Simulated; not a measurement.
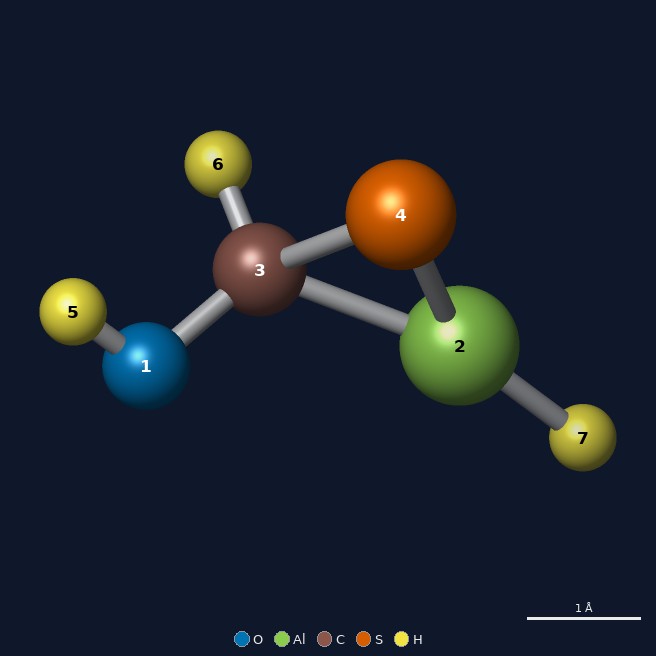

Numbered structure. The computed structure is the end point of a PBE0-D4/def2-TZVP optimisation. No frequency run is at hand to confirm it as a minimum.

Q: What is the geometry at O1?

A: O1 has 2 neighbours (C3 at 1.38, H5 at 0.96 Å); the arrangement is bent.

Q: Which bond is the longest?

A: Al2–S4, 2.114 Å.

Q: What is the dihedral angle O1–C3–S4–Al2?

A: 113° in size, that is anticlinal.

The PBE0-D4/def2-TZVP run behind this (7 atoms in its input) needed 30 s of wall time on 2 threads of Arm Neoverse V1. The host was shared, and the program was a development build.
